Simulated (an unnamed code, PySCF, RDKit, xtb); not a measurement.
# Which structure has the formula CHNaSi?

Only the formula CHNaSi is given. Aim: find the structure of lowest free energy at 298.15 K, then its properties.

The funnel: GFN2-xTB relaxations, single points with a density functional, relaxations at B3LYP-D4/def2-TZVP, harmonic vibrations, and a last energy at a higher level. All values are calculated.

7 further runs of the same task are left out: 7 set aside as unsound or not needed.

## Step 1: Possible bonding patterns

All bonding patterns within simple valence rules are listed by program: one Lewis structure each, at most two rings and one unusual centre or charged pair. O–O, O–halogen and N–halogen bonds and N–N–N chains are not drawn. That gives 7 candidates.

```
label             SMILES     spin
 c060  [C+]1=[SiH][Na-]1  singlet
 c073      [Na][CH]=[Si]  triplet
 c255    [C+]#[SiH-][Na]  singlet
 c379         C#[Si][Na]  singlet
 c503      [Na][CH]=[Si]  singlet
 c641  [CH]1=[Si+][Na-]1  singlet
 c698      [Na][C]#[SiH]  singlet
```

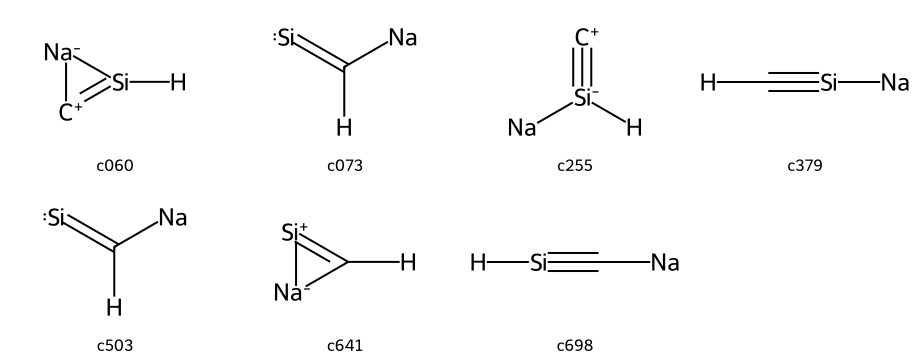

Structural formulas of the candidates.

Candidates are built by distance geometry, with a force field where one applies, in up to four conformers (letters a to d). 6 starts with atoms placed at random are added, to find patterns that the rules miss.

## Step 2: Search with GFN2-xTB

All 14 starts are relaxed the same way. One of them, c828 (atoms placed at random), in full:

start.xyz reads:

```xyz
4
c828
C     -1.199200    -0.151660     0.342780
Na     0.753670    -1.021740     0.919040
Si    -0.165390    -0.286320    -1.197440
H     -0.146450     0.580830     0.103280
```

Run with:

```sh
$ xtb start.xyz --gfn 2 --opt
```

What it wrote, shortened:

```text
* xtb version 6.7.1
[...]
          :  # basis functions                  19          :
[...]
          :  # electrons                        10          :
[...]
          :  Hamiltonian                  GFN2-xTB          :
[...]
          :  net charge                          0          :
          :  unpaired electrons                  0          :
[...]
   *** convergence criteria satisfied after 16 iterations ***
[...]
   *** GEOMETRY OPTIMIZATION CONVERGED AFTER 18 ITERATIONS ***
[...]
   *** convergence criteria satisfied after 3 iterations ***
[...]
         ::                     SUMMARY                     ::
         :::::::::::::::::::::::::::::::::::::::::::::::::::::
         :: total energy              -4.458973658381 Eh    ::
         :: gradient norm              0.000631730683 Eh/a0 ::
         :: HOMO-LUMO gap              1.435893295510 eV    ::
         ::.................................................::
         :: SCC energy                -4.525435410659 Eh    ::
         :: -> isotropic ES            0.034462743870 Eh    ::
         :: -> anisotropic ES          0.011008075271 Eh    ::
         :: -> anisotropic XC         -0.005018424871 Eh    ::
         :: -> dispersion             -0.001629741785 Eh    ::
         :: repulsion energy           0.066461752277 Eh    ::
         :: add. restraining           0.000000000000 Eh    ::
         :: total charge              -0.000000000000 e     ::
         :::::::::::::::::::::::::::::::::::::::::::::::::::::
[...]
         5        2.0000           -0.2393645              -6.5134 (HOMO)
         6                         -0.1865964              -5.0775 (LUMO)
[...]
     #   Z          covCN         q      C6AA      α(0)
     1   6          2.558    -0.401    39.913    10.327
     2  11          1.555     0.303    73.448    27.735
     3  14          1.696     0.124   198.364    29.941
     4   1          0.925    -0.026     3.542     2.943
[...]
     #   Z sym  total        # sym  WBO       # sym  WBO       # sym  WBO
 ---------------------------------------------------------------------------
     1   6      3.836 --     3      2.369     4      0.937     2      0.529
     2  11      1.135 --     3      0.584     1      0.529
     3  14      2.993 --     1      2.369     2      0.584
     4   1      0.999 --     1      0.937
 ---------------------------------------------------------------------------
[...]
molecular dipole:
                 x           y           z       tot (Debye)
 q only:        0.858      -1.187       0.139
   full:        1.125      -1.506       0.363       4.867
molecular quadrupole (traceless):
[...]
          | TOTAL ENERGY               -4.458973658381 Eh   |
          | GRADIENT NORM               0.000631730683 Eh/α |
          | HOMO-LUMO GAP               1.435893295510 eV   |
           -------------------------------------------------
[...]
```

## Step 3: What the search left

14 of the 14 relaxations converged; 10 ended on a minimum already found. 4 distinct structures remain:

```
label             start      SMILES after     spin  energy (kcal/mol)           note
 c256  random and drawn  [CH]1[Na][Si]1 ‡  singlet                0.0               
c379a             drawn        C#[Si][Na]  singlet                6.2               
c255a             drawn    [Na][C][SiH] ‡  singlet               22.7  bonds changed
c073b             drawn  [CH]1[Na][Si]1 ‡  triplet               40.7  bonds changed
```

‡ marks the bonded skeleton alone, with all bonds drawn single: no Lewis structure was assigned that passes a check against the bond lengths.

GFN2-xTB has no spin polarisation, so it can't rank spin states and is rough for open shells.

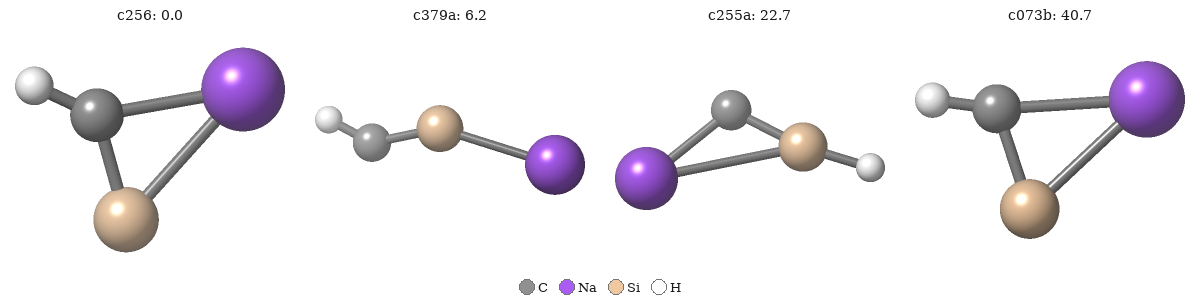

The 4 lowest minima that did not fall apart, with their GFN2-xTB energies in kcal/mol.

## Step 4: Second filter: single points

A choice of the minima (the low ones first, few conformers of a pattern, up to a cap) and the lowest that fell apart get a single point at r2SCAN-D4/def2-SVP on the tight-binding geometry, and one at HF/STO-3G for comparison. The lowest singlets are also tried as triplets at the same geometry (label ending in t). The first, c256:

input.yaml reads:

```yaml
basis:
  gaussian: {orbitals: def2-SVP}
crystal:
  periodic: [false, false, false]
  atoms:
    - symbol: C
      position_ang: [-0.421106, 0.859120, 0.202326]
    - symbol: Na
      position_ang: [1.291577, -0.678417, 0.008895]
    - symbol: Si
      position_ang: [-1.233404, -0.414149, 1.006257]
    - symbol: H
      position_ang: [-0.731896, 1.874786, -0.024978]
total_charge: 0
magnetization: {spin_polarized: false}
hamiltonian: {xc: {name: r2SCAN}, dispersion: d4}
scf: {lower_state_search: off}
```

Run with:

```sh
$ dft run input.yaml --threads 1 --pin off --max-ram 2610MiB --events-out events.jsonl --progress --plain --runs-dir runs
```

What it wrote, shortened:

```text
Warning: RAYON_NUM_THREADS=1 ignored (pool sized by the plan → 1); use --threads N
Functional definition: r2SCAN
  name "r2SCAN"
[...]
587 factors; their error is unknown
[...]
mean field -13337.56019436 eV, -490.1462966197 hartree, gradient 3.0e-6 eV, S^2 0.000000; 0 other end points of the search recorded, 0 dependent functions left out
reference -13337.56020796 eV, -490.1462971194 hartree; 16, 16 occupied and 36, 36 virtual orbitals, 587 factors
Total energy: -13337.57552888 eV, -490.1468601531 hartree
Checks for a lower state left out: stability, starts, cluster_reference, orbital_swaps, neighbouring_geometries, increment
```

It took 1.6 s on 1 thread of Arm Neoverse V1, shared host.

Relative energies in kcal/mol, each column from its lowest structure that stays in one piece:

```
 label            SMILES     spin  GFN2-xTB  HF/STO-3G  r2SCAN-D4/def2-SVP
  c256  [CH]1[Na][Si]1 ‡  singlet       0.0        0.0                 0.0
 c379a        C#[Si][Na]  singlet       6.2       31.5                17.1
 c073b  [CH]1[Na][Si]1 ‡  triplet      40.7       35.2                44.0
 c255a    [Na][C][SiH] ‡  singlet      22.7       66.9                44.7
c379at        C#[Si][Na]  triplet         –          –                53.1
c255at    [Na][C][SiH] ‡  triplet         –          –                95.4
```

‡ marks the bonded skeleton alone, with all bonds drawn single: no Lewis structure was assigned that passes a check against the bond lengths.

## Step 5: Refinement at B3LYP-D4/def2-TZVP

3 candidates are relaxed at B3LYP-D4/def2-TZVP (chosen among the lowest in one piece, with other spins of them). The first, c256:

input.yaml reads:

```yaml
basis:
  gaussian:
    orbitals: def2-TZVP
crystal:
  periodic: [false, false, false]
  atoms:
    - symbol: C
      position_ang: [-0.421106, 0.859120, 0.202326]
    - symbol: Na
      position_ang: [1.291577, -0.678417, 0.008895]
    - symbol: Si
      position_ang: [-1.233404, -0.414149, 1.006257]
    - symbol: H
      position_ang: [-0.731896, 1.874786, -0.024978]
hamiltonian:
  xc: {name: B3LYP}
  dispersion: d4
scf:
  lower_state_search: off
relax:
  f_tol: 0.003
```

Run with:

```sh
$ dft run input.yaml --threads 1 --pin off --max-ram 2610MiB --events-out events.jsonl --progress --plain --runs-dir runs
```

What it wrote, shortened:

```text
Warning: RAYON_NUM_THREADS=1 ignored (pool sized by the plan → 1); use --threads N
[...]
Functional definition: B3LYP
  name "B3LYP"
[...]
762 factors; their error is unknown
[...]
mean field -13346.22466611 eV, -490.4647100837 hartree, gradient 3.4e-6 eV, S^2 0.000000; 0 other end points of the search recorded, 0 dependent functions left out
[...]
reference -13346.22489878 eV, -490.4647186339 hartree; 16, 16 occupied and 90, 90 virtual orbitals, 762 factors
relax step   1: F+E_penalty+E_count = -13346.35635060 eV  Δ(F+E_penalty+E_count) = +0.000e0 eV  max|allowed force component| = 1.781e0 eV/Å  Δτ_max = 0.0000 Å  (17 SCF iters, accepted)
[...]
relax step   7: F+E_penalty+E_count = -13346.71611726 eV  Δ(F+E_penalty+E_count) = -1.784e-4 eV  max|allowed force component| = 4.705e-3 eV/Å  Δτ_max = 0.0062 Å  (22 SCF iters, accepted)
[...]
relax step   8: F+E_penalty+E_count = -13346.71611821 eV  Δ(F+E_penalty+E_count) = -9.466e-7 eV  max|allowed force component| = 3.885e-4 eV/Å  Δτ_max = 0.0003 Å  (13 SCF iters, accepted)
Total energy: -13346.71635949 eV, -490.4827794819 hartree
Atom 0 at    -0.643234     0.820422     0.311988 Å, force     0.000018     0.000389    -0.000144 eV/Å
Atom 1 at     1.299216    -0.484352    -0.063660 Å, force     0.000217    -0.000140    -0.000044 eV/Å
Atom 2 at    -1.328067    -0.478541     1.070328 Å, force    -0.000101    -0.000050     0.000060 eV/Å
Atom 3 at    -0.422744     1.783811    -0.126157 Å, force    -0.000135    -0.000198     0.000128 eV/Å
Dipole moment:     1.370507    -0.334593    -0.473557 e Å
Checks for a lower state left out: stability, starts, cluster_reference, orbital_swaps, neighbouring_geometries, increment
```

It took 19 s on 1 thread of Arm Neoverse V1, shared host.

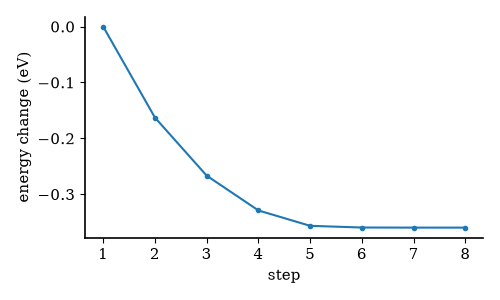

Energy along the run, all evaluated steps.

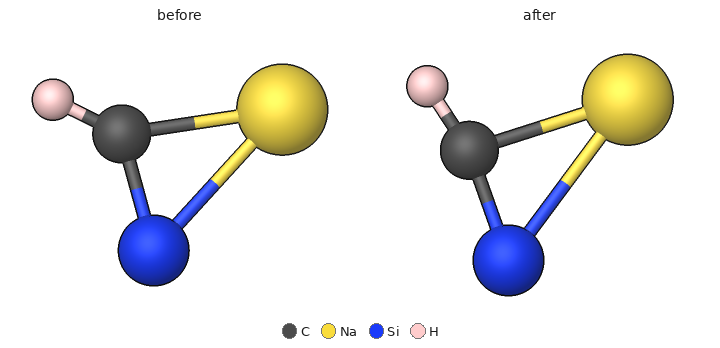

Before and after, at one scale.

After the run. Bond lengths: C1–Na2 2.370 Å, C1–Si3 1.653 Å, Na2–Si3 2.862 Å, C1–H4 1.081 Å. Angles: C1–Na2–Si3 35.3°, Na2–C1–Si3 88.8°, C1–Si3–Na2 55.9°, Na2–C1–H4 105.0°, Si3–C1–H4 166.1°.

## Step 6: After refinement

```
label     spin  r2SCAN-D4/def2-SVP (kcal/mol)  B3LYP-D4/def2-TZVP, relaxed (kcal/mol)     time                  note
c379a  singlet                           17.1                                     0.0     34 s  same minimum as c256
 c256  singlet                            0.0                                     0.0     19 s                      
c073b  triplet                           44.0                                    50.7  1.7 min
```

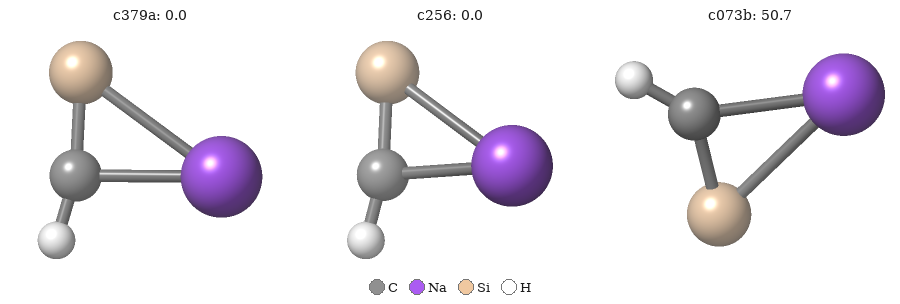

The relaxed structures, with energies at B3LYP-D4/def2-TZVP in kcal/mol.

## Step 7: Are they minima? Harmonic frequencies

The lowest few in one piece go on as finalists. Harmonic vibrations at B3LYP-D4/def2-TZVP test each finalist and give the zero-point energy and the thermal terms. The first, c256:

input.yaml reads:

```yaml
basis:
  gaussian:
    orbitals: def2-TZVP
crystal:
  periodic: [false, false, false]
  atoms:
    - {symbol: C, position_ang: [-0.643234, 0.820422, 0.311988]}
    - {symbol: Na, position_ang: [1.299216, -0.484352, -0.063660]}
    - {symbol: Si, position_ang: [-1.328067, -0.478541, 1.070328]}
    - {symbol: H, position_ang: [-0.422744, 1.783811, -0.126157]}
hamiltonian:
  xc: {name: B3LYP}
  dispersion: d4
scf:
  lower_state_search: off
phonons: {}
```

Run with:

```sh
$ dft run input.yaml --threads 1 --pin off --max-ram 2610MiB --events-out events.jsonl --progress --plain --runs-dir runs
```

What it wrote, shortened:

```text
Warning: RAYON_NUM_THREADS=1 ignored (pool sized by the plan → 1); use --threads N
[... 2 set-up lines as earlier in the session ...]
[...]
762 factors; their error is unknown
[...]
mean field -13346.58334713 eV, -490.4778913680 hartree, gradient 6.5e-6 eV, S^2 0.000000; 0 other end points of the search recorded, 0 dependent functions left out
[...]
reference -13346.58358849 eV, -490.4779002378 hartree; 16, 16 occupied and 90, 90 virtual orbitals, 762 factors
[...]
762 factors; their error is unknown
mean field -13346.58328606 eV, -490.4778891238 hartree, gradient 2.9e-6 eV, S^2 0.000000; 0 other end points of the search recorded, 0 dependent functions left out
[...]
reference -13346.58352727 eV, -490.4778979880 hartree; 16, 16 occupied and 90, 90 virtual orbitals, 762 factors
[...]
762 factors; their error is unknown
[...]
762 factors; their error is unknown
mean field -13346.58329713 eV, -490.4778895305 hartree, gradient 1.3e-6 eV, S^2 0.000000; 0 other end points of the search recorded, 0 dependent functions left out
[...]
reference -13346.58353851 eV, -490.4778984009 hartree; 16, 16 occupied and 90, 90 virtual orbitals, 762 factors
Total energy: -13346.71636047 eV, -490.4827795180 hartree
Atom 0 at    -0.643234     0.820422     0.311988 Å, force     0.000007     0.000479    -0.000173 eV/Å
Atom 1 at     1.299216    -0.484352    -0.063660 Å, force     0.000175    -0.000169    -0.000016 eV/Å
Atom 2 at    -1.328067    -0.478541     1.070328 Å, force    -0.000043    -0.000099     0.000054 eV/Å
Atom 3 at    -0.422744     1.783811    -0.126157 Å, force    -0.000139    -0.000211     0.000135 eV/Å
Dipole moment:     1.370508    -0.334592    -0.473558 e Å
Vibrations: 168.65 324.64 577.70 671.42 1103.67 3219.78 cm⁻¹, zero-point energy 0.376035 eV
Checks for a lower state left out: stability, starts, cluster_reference, orbital_swaps, neighbouring_geometries, increment
```

It took 35 s on 1 thread of Arm Neoverse V1, shared host.

## Step 8: Thermal terms of the finalists

At 298.15 K and 1 atm, ideal gas, rigid rotor and harmonic oscillator:

```
label            SMILES     spin  point group  lowest mode (cm⁻¹)  zero-point (kcal/mol)  G − E (kcal/mol)
 c256  [CH]1[Na][Si]1 ‡  singlet           Cs                 169                    8.7              -8.1
c073b  [CH]1[Na][Si]1 ‡  triplet           C1                 189                    7.8             -10.1
```

Chiral structures get −RT ln 2 for their mirror image.

‡ marks the bonded skeleton alone, with all bonds drawn single: no Lewis structure was assigned that passes a check against the bond lengths.

## Step 9: Energies at the top level

Each finalist gets a single point at CCSD(T)/def2-TZVPP.

c256, CCSD(T)/def2-TZVPP:

input.yaml reads:

```yaml
crystal:
  periodic: [false, false, false]
  atoms:
    - {symbol: C, position_ang: [-0.643234, 0.820422, 0.311988]}
    - {symbol: Na, position_ang: [1.299216, -0.484352, -0.063660]}
    - {symbol: Si, position_ang: [-1.328067, -0.478541, 1.070328]}
    - {symbol: H, position_ang: [-0.422744, 1.783811, -0.126157]}
basis:
  gaussian: {orbitals: def2-TZVPP}
correlation: {method: ccsd_t, frozen_orbitals: {H: 0, Si: 5, Na: 1, C: 1}}
```

Run with:

```sh
$ dft run input.yaml --threads 1 --pin off --max-ram 2610MiB --events-out events.jsonl --progress --plain --runs-dir runs
```

What it wrote, shortened:

```text
Warning: RAYON_NUM_THREADS=1 ignored (pool sized by the plan → 1); use --threads N
Functional definition: HF
  name "HF"
[...]
804 factors; integrals over basis functions are off by at most 9.3e-4 eV
[...]
mean field -13311.13608685 eV, -489.1752285797 hartree, gradient 3.1e-6 eV, S^2 0.000000; 0 other end points of the search recorded, 0 dependent functions left out; unrestricted orbitals would lower it
7 core orbitals not correlated: weight in the atoms' cores, before any rotation towards them, 1.000 or more for the frozen orbitals, at most 0.000 for the correlated occupied ones
reference -13311.13608685 eV, -489.1752285797 hartree; 9, 9 occupied and 103, 103 virtual orbitals, 804 factors
second order -12.25187237 eV of doubles, -0.00000000 eV of singles
cycle   1  -12.23972254 eV  change    1.2e-2 eV  update   1.0e-1
[...]
cycle  11  -12.66340015 eV  change    5.8e-6 eV  update   7.7e-6
perturbative correction -0.60839826 eV, -0.0223582237 hartree
Total energy: -13324.40788526 eV, -489.6629581752 hartree
```

It took 7.5 s on 1 thread of Arm Neoverse V1, shared host.

## Step 10: c073b at CCSD(T)/def2-TZVPP

input.yaml reads:

```yaml
crystal:
  periodic: [false, false, false]
  atoms:
    - symbol: C
      position_ang: [-0.136503, -1.038815, 2.890620]
    - symbol: Na
      position_ang: [-1.578599, -2.046209, 4.493632]
    - symbol: Si
      position_ang: [-1.027803, -2.065155, 1.702293]
    - symbol: H
      position_ang: [0.860883, -0.608127, 2.758041]
basis:
  gaussian:
    orbitals: def2-TZVPP
magnetization:
  spin_polarized: true
  initial_magnetization: 2
scf:
  omitted_lower_state_checks: [cluster_reference]
correlation:
  method: ccsd_t
  frozen_orbitals: {H: 0, Si: 5, Na: 1, C: 1}
total_charge: 0
```

Run with:

```sh
$ dft run input.yaml --threads 1 --pin off --max-ram 2610MiB --events-out events.jsonl --progress --plain --runs-dir runs
```

What it wrote, shortened:

```text
Warning: RAYON_NUM_THREADS=1 ignored (pool sized by the plan → 1); use --threads N
[... 2 set-up lines as earlier in the session ...]
[...]
806 factors; integrals over basis functions are off by at most 9.0e-4 eV
[...]
mean field -13309.84026782 eV, -489.1276081086 hartree, gradient 3.2e-6 eV, S^2 2.085296; 11 other end points of the search recorded, 0 dependent functions left out
7 core orbitals not correlated: weight in the atoms' cores, before any rotation towards them, 1.000 or more for the frozen orbitals, at most 0.000 for the correlated occupied ones
reference -13309.84026782 eV, -489.1276081086 hartree; 10, 8 occupied and 102, 104 virtual orbitals, 806 factors
second order -10.77792610 eV of doubles, -0.00000000 eV of singles
cycle   1  -11.29723477 eV  change   -5.2e-1 eV  update   8.9e-2
[...]
cycle  23  -11.70657567 eV  change    1.2e-6 eV  update   1.2e-5
perturbative correction -0.45983431 eV, -0.0168985991 hartree
Total energy: -13322.00667779 eV, -489.5747154285 hartree
Checks for a lower state left out: cluster_reference
```

It took 84 s on 1 thread of Arm Neoverse V1, shared host; peak memory 1.1 GiB.

For c256 the log finds that unrestricted Hartree-Fock orbitals lie lower, a sign to watch the closed-shell reference there.

## Step 11: The ranking

Energies in kcal/mol from c256; G adds the thermal terms to the CCSD(T)/def2-TZVPP energy. The columns left of the relaxed level are at the tight-binding geometries.

```
label            SMILES     spin  HF/STO-3G  r2SCAN-D4/def2-SVP  B3LYP-D4/def2-TZVP  HF/def2-TZVPP  MP2/def2-TZVPP  CCSD(T)/def2-TZVPP     G  share at equilibrium     T1
 c256  [CH]1[Na][Si]1 ‡  singlet        0.0                 0.0                 0.0            0.0             0.0                 0.0   0.0               100.0 %  0.014
c073b  [CH]1[Na][Si]1 ‡  triplet       35.2                44.0                50.7           29.9            63.9                55.4  53.4               < 0.1 %  0.031
```

‡ marks the bonded skeleton alone, with all bonds drawn single: no Lewis structure was assigned that passes a check against the bond lengths.

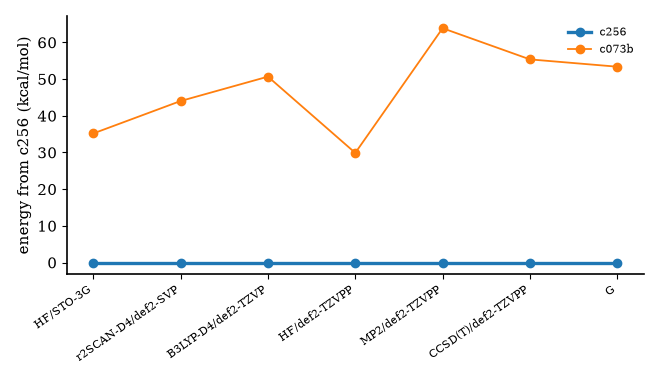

The finalists at each level, measured from c256.

Lowest found: c256, `[CH]1[Na][Si]1` ‡, a singlet of point group Cs. Bond lengths: C1–Na2 2.370 Å, C1–Si3 1.653 Å, Na2–Si3 2.862 Å, C1–H4 1.081 Å. Angles: C1–Na2–Si3 35.3°, Na2–C1–Si3 88.8°, C1–Si3–Na2 55.9°, Na2–C1–H4 105.0°, Si3–C1–H4 166.1°.

```xyz
4

C    -0.6432    0.8204    0.3120
Na    1.2992   -0.4844   -0.0637
Si   -1.3281   -0.4785    1.0703
H    -0.4227    1.7838   -0.1262
```

‡ marks the bonded skeleton alone, with all bonds drawn single: no Lewis structure was assigned that passes a check against the bond lengths.

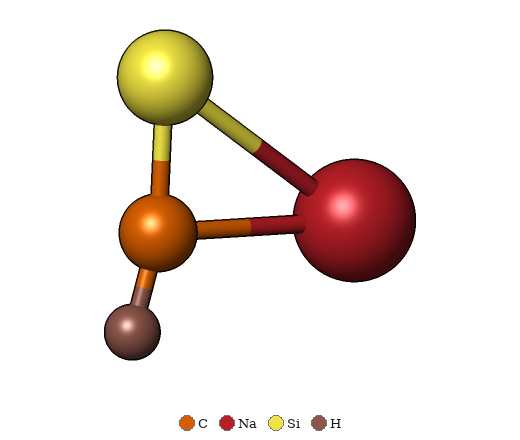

The lowest structure found, seen from a chosen angle (carbon orange, sodium red, silicon yellow, hydrogen brown).

## Step 12: Density, orbitals and dipole (PBE0/def2-TZVPD)

input.yaml reads:

```yaml
crystal:
  periodic: [false, false, false]
  atoms:
    - {symbol: C, position_ang: [-0.643234, 0.820422, 0.311988]}
    - {symbol: Na, position_ang: [1.299216, -0.484352, -0.063660]}
    - {symbol: Si, position_ang: [-1.328067, -0.478541, 1.070328]}
    - {symbol: H, position_ang: [-0.422744, 1.783811, -0.126157]}
basis:
  gaussian: {orbitals: def2-TZVPD}
hamiltonian: {xc: {name: PBE0}}
output: {forces: true, orbitals: {seedname: orbitals}}
```

Run with:

```sh
$ dft run input.yaml --threads 1 --pin off --max-ram 2610MiB --events-out events.jsonl --progress --plain --runs-dir runs
```

What it wrote, shortened:

```text
Warning: RAYON_NUM_THREADS=1 ignored (pool sized by the plan → 1); use --threads N
Functional definition: PBE0
  name "PBE0"
[...]
851 factors; their error is unknown
[...]
mean field -13338.16792532 eV, -490.1686303206 hartree, gradient 5.4e-5 eV, S^2 0.000000; 0 other end points of the search recorded, 0 dependent functions left out
[...]
reference -13338.16797185 eV, -490.1686320305 hartree; 16, 16 occupied and 108, 108 virtual orbitals, 851 factors
Total energy: -13338.16797185 eV, -490.1686320305 hartree
Atom 0 at    -0.643234     0.820422     0.311988 Å, force    -0.101611    -0.157586     0.100012 eV/Å
Atom 1 at     1.299216    -0.484352    -0.063660 Å, force    -0.026844    -0.003068     0.012699 eV/Å
Atom 2 at    -1.328067    -0.478541     1.070328 Å, force     0.090128     0.082388    -0.068288 eV/Å
Atom 3 at    -0.422744     1.783811    -0.126157 Å, force     0.038328     0.078266    -0.044423 eV/Å
Dipole moment:     1.423404    -0.339762    -0.494592 e Å
```

It took 4.5 s on 1 thread of Arm Neoverse V1, shared host.

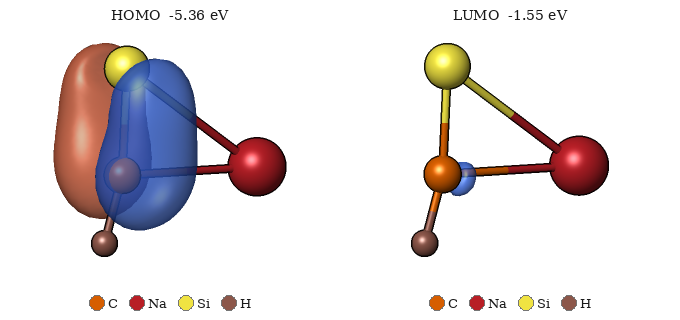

Frontier orbitals of this run, surfaces at ±0.2 Å^-3/2.

(Continued in part 2 of 2.)
